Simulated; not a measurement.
# C2H5GeN (SMILES [GeH3][N]1C=C1): what the fields show

Input file:

```
crystal:
  periodic: [false, false, false]
  atoms:
    - {symbol: Ge, position_ang: [-0.362301, 1.095615, -0.729532]}
    - {symbol: N, position_ang: [-0.155367, -0.752038, -0.439150]}
    - {symbol: C, position_ang: [0.966962, -1.164315, 0.472743]}
    - {symbol: C, position_ang: [-0.190272, -1.212073, 0.991869]}
    - {symbol: H, position_ang: [0.435500, 1.461866, -1.992863]}
    - {symbol: H, position_ang: [0.149190, 1.913593, 0.481643]}
    - {symbol: H, position_ang: [-1.858861, 1.367440, -0.959960]}
    - {symbol: H, position_ang: [2.028370, -1.317255, 0.416523]}
    - {symbol: H, position_ang: [-0.924723, -1.439233, 1.741629]}
basis:
  gaussian: {orbitals: def2-TZVPP}
hamiltonian: {xc: pbe0, dispersion: d4}
output: {orbitals: {seedname: orbitals}}
```

Command:

```sh
dft run in.yaml --threads 2 --pin off --events-out ev --progress --plain --max-ram 4352MiB
```

Geometry: PBE0-D4/def2-TZVP.

Method: RKS PBE0-D4/def2-TZVPP.

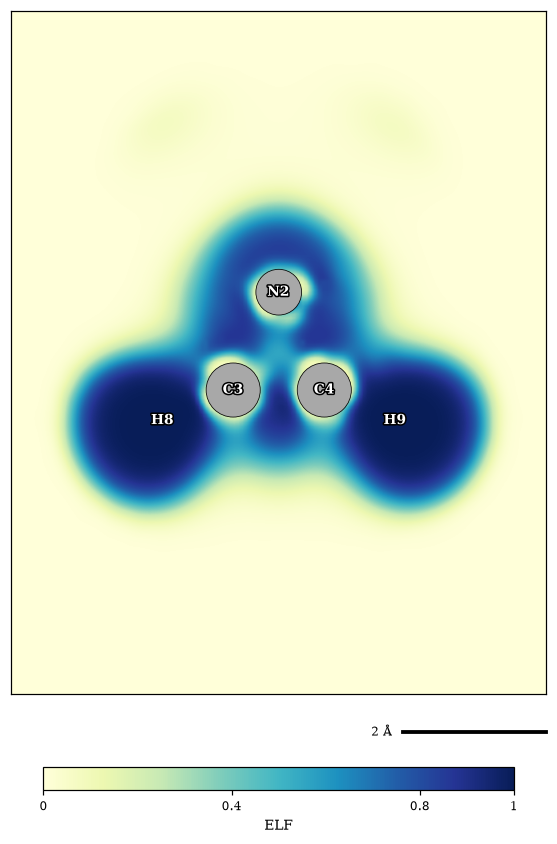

Figure 1. Electron localisation function on the plane of atoms N2, C4 and C3. Grey discs cover the atomic cores.

Q: Describe what can be read from this map.

A:
- Atoms in the plane: N, C and H.
- C–C (1.27 Å): the ELF peaks at about 0.85 between the atoms; a short, multiple covalent bond.
- C–N (1.50 Å): the ELF peaks at about 0.80 between the atoms, as expected for a shared electron pair.
- C–H (1.07 Å): the ELF climbs to about 1 towards the hydrogen, as it does in any bond to H: an ordinary covalent bond to hydrogen.
- The ELF also peaks beside N2, away from the bonds: lone-pair regions.

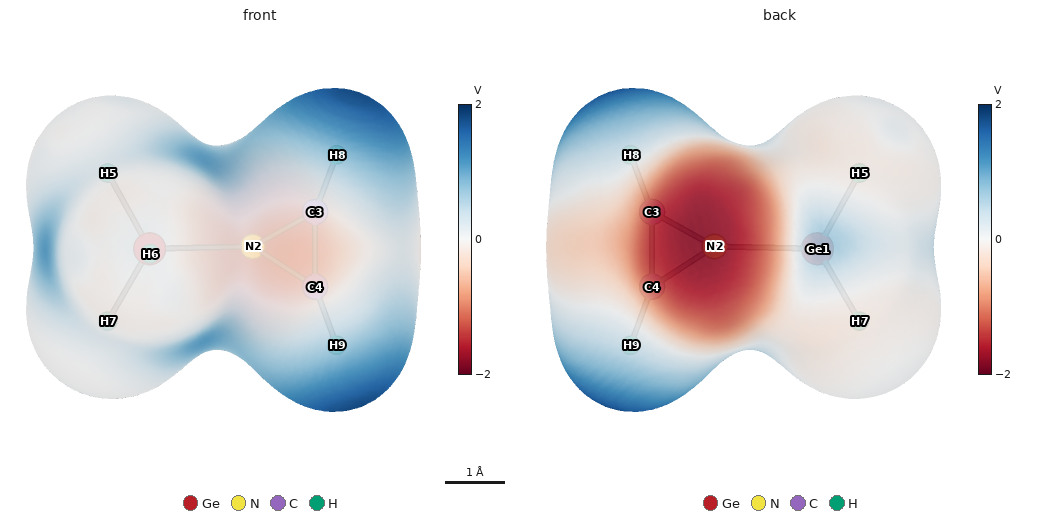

Figure 2. The electrostatic potential painted on the density surface at 0.002 e/bohr³, seen from the front and from behind; red is negative and blue positive.

Q: Describe the electrostatic potential map.

A: The most negative region (about −1.8 V, or −42 kcal/mol for a unit charge) lies over N2, the most positive (about +1.7 V, or +39 kcal/mol for a unit charge) over H8 and H9. N2 is a likely acceptor of a hydrogen bond.

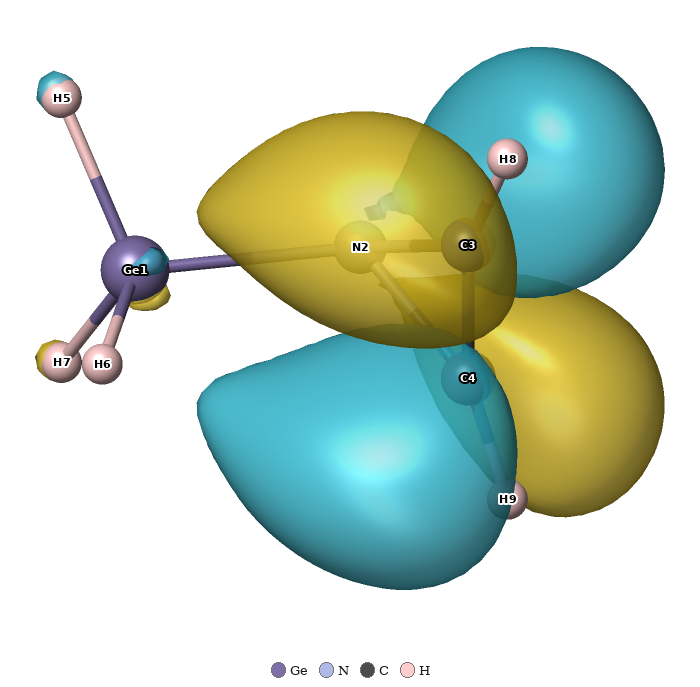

Figure 3. One frontier orbital at ±0.1 Å⁻³ᐟ² (yellow and cyan are the two phases), seen at a tilt.

Q: Which orbital is it: HOMO or LUMO?

A: The LUMO, at −0.49 eV. Its weight (Hirshfeld) is mainly on C4 (about 35 %), C3 (about 35 %), Ge1 (about 10 %), H8 (about 5 %) and H9 (about 5 %); π-antibonding (π*) across C4–C3.

Time and hardware: the PBE0-D4/def2-TZVPP single point behind this (9 atoms in its input) needed 3.1 s of wall time on 2 threads of Arm Neoverse V2. The host was shared with other jobs. The program was a development build.
